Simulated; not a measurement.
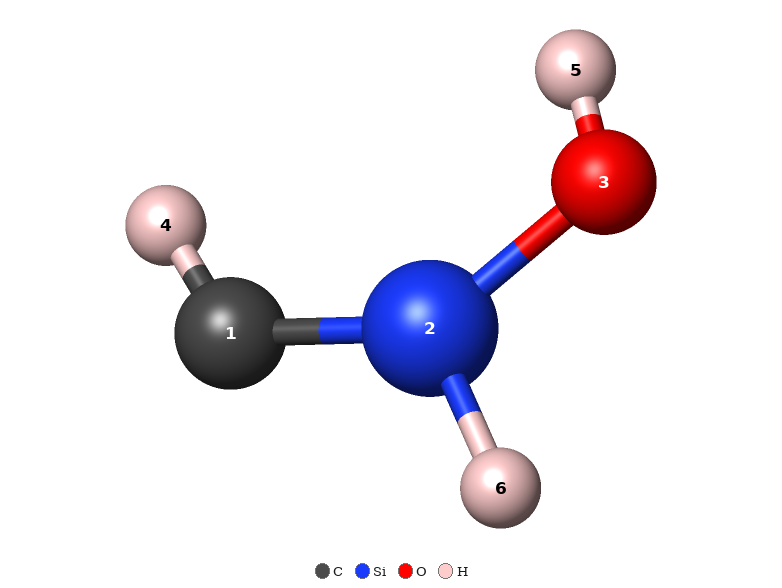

Numbered structure. The species has charge −1 and is a spin singlet. The computed structure is the end point of a PBE0-D4/def2-TZVPD optimisation. No frequency run is at hand to confirm it as a minimum.

Q: How are the neighbours of atom 1 arranged?

A: C1 has 2 neighbours (Si2 at 1.67, H4 at 1.09 Å); the arrangement is bent.

Q: Describe the coordination of atom 3.

A: O3 has 2 neighbours (Si2 at 1.71, H5 at 0.96 Å); the arrangement is bent.

Q: What is the geometry at Si2?

A: Si2 has 3 neighbours (C1 at 1.67, O3 at 1.71, H6 at 1.49 Å); the arrangement is trigonal planar.

Timing: the PBE0-D4/def2-TZVPD run behind this (6 atoms in its input) needed 17 s (wall time) on 2 threads of Arm Neoverse V2. The host was shared, so the time is rough. The program was a development build.
